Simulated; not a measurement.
System: Si₅PdW.

Input

```
crystal:
  lattice:
    - [3.4032069656, 0.0, 0.0]
    - [0.0, 4.2929231641, 0.0]
    - [0.0, 0.0, 7.323869687]
  atoms:
    - { symbol: Si, position: [0.0, 0.5, 0.2452436679] }
    - { symbol: Si, position: [0.0, 0.5, 0.7547563321] }
    - { symbol: Si, position: [0.5, 0.0, 0.2865810367] }
    - { symbol: Si, position: [0.5, 0.0, 0.7134189633] }
    - { symbol: Si, position: [0.5, 0.5, 0.0] }
    - { symbol: Pd, position: [0.5, 0.5, 0.5] }
    - { symbol: W, position: [0.0, 0.0, 0.0] }
basis:
  ecutwfc: 420
kpoints:
  mp_grid: { grid: [10, 8, 4] }
hamiltonian:
  xc: pbe
scf:
  occupations: { method: gaussian, width: 0.1 }
output:
  forces: true
  stress: true
  eigenvalues: true
  write_density: true
  write_potential: true
  elf: true
  volumetric_format: npy
relax:
  adjacent_minimum: "off"
  f_tol: 0.01
  max_steps: 30
  cell: { stress_tol: 0.1, fix: [volume] }
```

Run with:

```sh
dft run input.yaml --threads 1 --pin off --max-ram 2560MiB --backend cpu --events-out ev --progress --plain --runs-dir out
```

Below, planes, directions and counts refer to the conventional cell (a = 3.40 Å, b = 4.29 Å, c = 7.33 Å, α = 90.00°, β = 90.00°, γ = 90.00°).

The fields are those of the relaxed geometry.

Space group Pmmm; a cell that goes back to a database of computed crystals (as listed there, or changed since), not necessarily the ambient phase; a generated structure, not necessarily the stable one; changed on purpose from its base cell (volume × 1.03, shape and atoms relaxed); computed pressure about −4 GPa in this cell.

All numbers below come from an electronic-structure code, DFT PBE, scalar-relativistic, plane waves, PAW.

Question: What will maps of the valence pseudo-density and electron localisation function show?

Answer: Si–W (2.74 Å): ρ is about 0.35 e/Å³ halfway; the ELF peaks at about 0.70 in the valence shell of Si, 1.0 Å from its nucleus, and is about 0.45 at the midpoint.

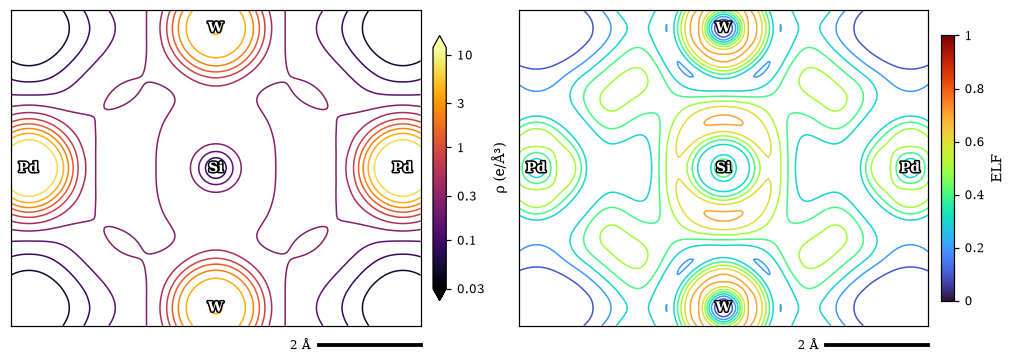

Computed valence pseudo-density and electron localisation function on the (11̄0) plane of the conventional cell, in this order. 

Core electrons are frozen (PAW), and the valence fields are smoothed inside the atomic spheres.

The PBE fixed-volume relaxation behind this (7 atoms in its input) took 80 s (wall time) on one thread of Intel Xeon at 2.7 GHz, with a peak memory of 0.58 GiB. The host was shared, so the time is rough. The program was a development build.
